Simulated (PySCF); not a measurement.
# C4H5ClGe: one change and its effect

System: C4H5ClGe.
Method of run A: TDDFT PBE0/def2-SVP, vertical, gas phase, core orbitals frozen in the response (PySCF 2.14.0).

The geometry comes from this level: PBE0-D3(BJ)/def2-SVP. Text and figures count atoms from 1; the logs count them from 0 in places.

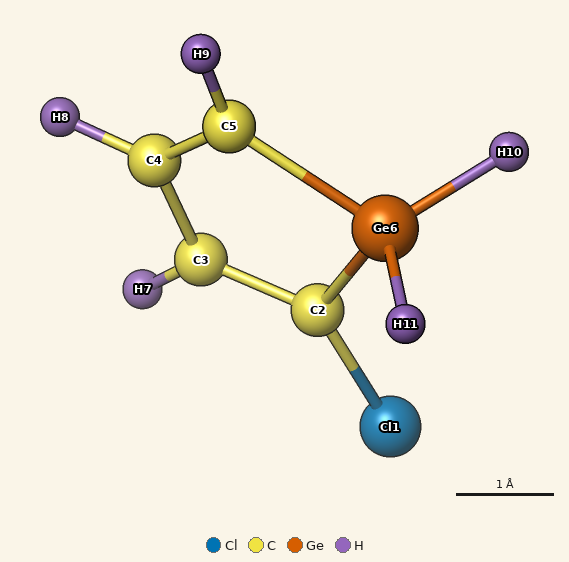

Fig. 1: The structure (ball-and-stick view, seen at a tilt; atoms are numbered from 1 in the order of the input). Sticks mark near contacts. Bond lengths as drawn: C–C 1.35 to 1.48 Å, C–Cl 1.72 Å, C–Ge 1.94 to 1.96 Å, C–H 1.09 to 1.10 Å and Ge–H 1.54 Å.

### Input file, run A
```
{"job": {"kind": "uv", "xc": "PBE0", "basis": "def2-SVP"}, "charge": 0, "multiplicity": 1}
Cl    -5.073064    -3.768312    -2.083103
C     -3.565781    -3.079061    -1.632218
C     -2.455794    -3.792378    -1.357161
C     -1.254805    -3.019147    -0.988663
C     -1.330151    -1.672430    -0.948907
Ge    -3.143297    -1.176899    -1.429375
H     -2.425960    -4.885266    -1.399085
H     -0.333118    -3.564650    -0.756458
H     -0.481405    -1.039961    -0.683778
H     -3.957259    -0.501337    -0.315552
H     -3.288795    -0.392236    -2.741849
```

The first line tells a small driver script what to run in PySCF; the rest is the geometry in Å.

Command:
```bash
OMP_NUM_THREADS=1 python <driver script> task.json out
```

Hardware: 1 CPU thread, shared host.

### Output (run A)
```
coarse grid: 46816 points
cycle   1  E = -2691.4291207877  dE =  1.416e-01  |g| = 4.597e-01  |ddm| = 3.800e+00
cycle   2  E = -2691.4036244766  dE =  2.550e-02  |g| = 5.656e-01  |ddm| = 9.053e-01
cycle   3  E = -2691.4642656581  dE = -6.064e-02  |g| = 1.179e-01  |ddm| = 6.243e-01
cycle   4  E = -2691.4681709042  dE = -3.905e-03  |g| = 3.096e-02  |ddm| = 1.595e-01
cycle   5  E = -2691.4683650569  dE = -1.942e-04  |g| = 8.926e-03  |ddm| = 3.660e-02
cycle   6  E = -2691.4683873526  dE = -2.230e-05  |g| = 2.238e-03  |ddm| = 1.694e-02
cycle   7  E = -2691.4683885631  dE = -1.210e-06  |g| = 5.605e-04  |ddm| = 3.078e-03
final grid: 96480 points
cycle   8  E = -2691.4683836556  dE =  6.273e-08  |g| = 7.592e-04  |ddm| = 1.830e-03
cycle   9  E = -2691.4683833815  dE =  2.741e-07  |g| = 1.242e-03  |ddm| = 2.250e-03
cycle  10  E = -2691.4683838111  dE = -4.296e-07  |g| = 1.480e-04  |ddm| = 1.455e-03
cycle  11  E = -2691.4683838165  dE = -5.389e-09  |g| = 1.886e-05  |ddm| = 1.576e-04
cycle  12  E = -2691.4683838165  dE = -8.095e-11  |g| = 4.121e-06  |ddm| = 2.766e-05
converged SCF energy = -2691.4683838165

Static polarisability (au): isotropic 75.422, principal 46.864 85.989 93.413

Singlet excitations
state   eV       nm        f      main configurations
  1   4.2397    292.4   0.10065   H->L 0.97
  2   5.0248    246.7   0.00018   H-1->L 0.98
  3   6.0934    203.5   0.00652   H-3->L 0.66, H->L+1 0.32
  4   6.2126    199.6   0.00107   H->L+1 0.67, H-3->L 0.32
  5   6.3546    195.1   0.05341   H-2->L 0.80, H->L+3 0.18
  6   6.5524    189.2   0.00047   H->L+2 0.94
  7   7.0017    177.1   0.00002   H-5->L 0.95
  8   7.1520    173.4   0.02492   H-4->L 0.96
  9   7.1970    172.3   0.00021   H->L+4 0.93
 10   7.6065    163.0   0.08817   H->L+3 0.52, H-6->L 0.21, H-1->L+1 0.14

Triplet excitations (Tamm-Dancoff, eV): 2.5197 4.6511 4.7013 5.5992
```

For run B the input was changed thus:
```diff
-"basis": "def2-SVP"
+"basis": "6-31G*"
```

Predict how the results change.

The total energy of run B is 130.1 kcal/mol lower, which measures the change of settings and not a stability. The HOMO goes from −6.57 to −6.45 eV. The LUMO goes from −1.57 to −1.38 eV. The dipole moment goes from 1.41 to 1.72 D. The lowest excitation goes from 4.24 to 4.29 eV. The strongest computed line goes from 4.24 to 4.29 eV (the strongest in each run, whichever transition that is). The number of SCF iterations is the same. The basis functions go from 131 to 116.

### Output (run B)
```
coarse grid: 46816 points
cycle   1  E = -2691.6328404604  dE =  2.133e-01  |g| = 4.840e-01  |ddm| = 3.486e+00
cycle   2  E = -2691.6087689226  dE =  2.407e-02  |g| = 5.881e-01  |ddm| = 9.187e-01
cycle   3  E = -2691.6717896324  dE = -6.302e-02  |g| = 1.136e-01  |ddm| = 6.021e-01
cycle   4  E = -2691.6754677168  dE = -3.678e-03  |g| = 3.291e-02  |ddm| = 1.505e-01
cycle   5  E = -2691.6756944456  dE = -2.267e-04  |g| = 8.874e-03  |ddm| = 3.543e-02
cycle   6  E = -2691.6757177367  dE = -2.329e-05  |g| = 2.237e-03  |ddm| = 1.554e-02
cycle   7  E = -2691.6757189391  dE = -1.202e-06  |g| = 5.586e-04  |ddm| = 2.891e-03
final grid: 96480 points
cycle   8  E = -2691.6757399278  dE =  4.834e-08  |g| = 7.268e-04  |ddm| = 1.460e-03
cycle   9  E = -2691.6757397144  dE =  2.133e-07  |g| = 1.133e-03  |ddm| = 1.943e-03
cycle  10  E = -2691.6757400644  dE = -3.499e-07  |g| = 1.602e-04  |ddm| = 1.238e-03
cycle  11  E = -2691.6757400708  dE = -6.487e-09  |g| = 1.941e-05  |ddm| = 1.688e-04
cycle  12  E = -2691.6757400710  dE = -1.105e-10  |g| = 4.482e-06  |ddm| = 2.517e-05
converged SCF energy = -2691.6757400710

Static polarisability (au): isotropic 73.107, principal 42.311 83.180 93.830

Singlet excitations
state   eV       nm        f      main configurations
  1   4.2885    289.1   0.10388   H->L 0.97
  2   5.1677    239.9   0.00013   H-1->L 0.98
  3   5.9602    208.0   0.00187   H->L+1 0.97
  4   6.2204    199.3   0.00609   H->L+2 0.55, H-3->L 0.42
  5   6.2980    196.9   0.00157   H-3->L 0.53, H->L+2 0.43
  6   6.4435    192.4   0.05049   H-2->L 0.80, H->L+3 0.18
  7   7.1354    173.8   0.00000   H-5->L 0.92
  8   7.2377    171.3   0.00029   H->L+4 0.93
  9   7.3045    169.7   0.01519   H-4->L 0.94
 10   7.5940    163.3   0.00000   H->L+5 0.97

Triplet excitations (Tamm-Dancoff, eV): 2.5236 4.6758 4.8318 5.6778
```

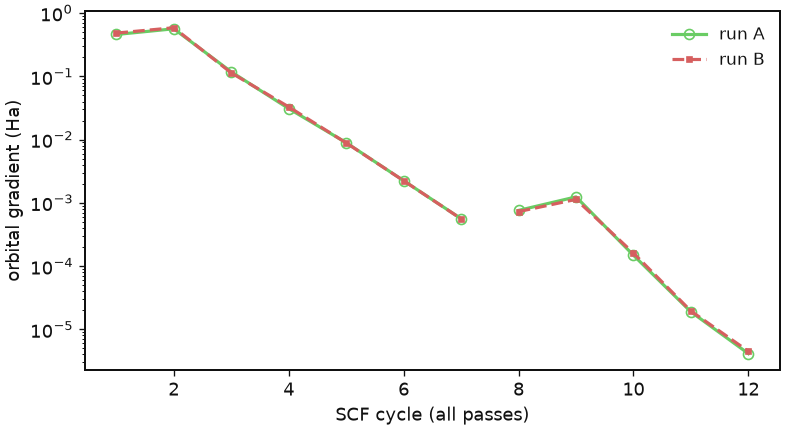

Fig. 2: Convergence of the two runs: orbital gradient against the SCF cycle. A break in a curve parts two SCF passes (coarse and final grid). Run A takes 12 cycles in all, and run B takes 12.

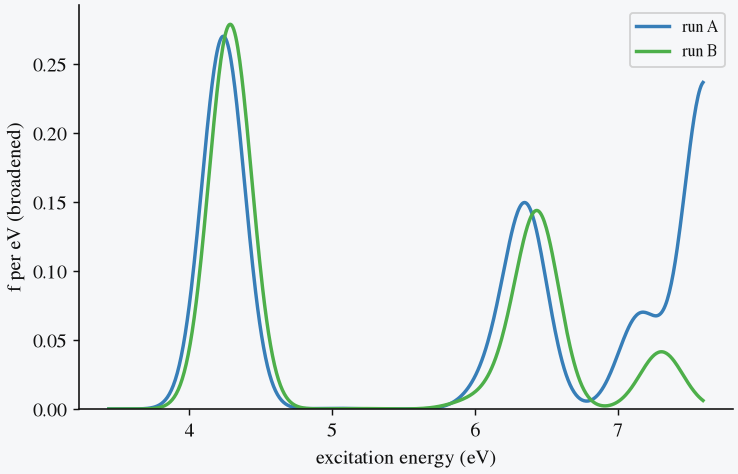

Fig. 3: Absorption of the two runs from their computed states, each broadened by a Gaussian of 0.35 eV full width; the range ends where the shorter list of states ends.

### The two runs side by side

```csv
quantity,run A,run B
outcome,converged,converged
total energy (hartree),−2691.468384,−2691.675740
HOMO (eV),−6.57,−6.45
LUMO (eV),−1.57,−1.38
dipole moment (D),1.41,1.72
lowest excitation (eV),4.24,4.29
SCF iterations,12,12
strongest computed line (eV),4.24,4.29
basis functions,131,116
wall time (shared host),16 s,14 s
```

For both runs: Spin–orbit coupling is left out, which matters for the heavy atoms.

Hardware used for the timed runs behind this: one thread of Arm Neoverse V2. The machines were shared with other jobs.
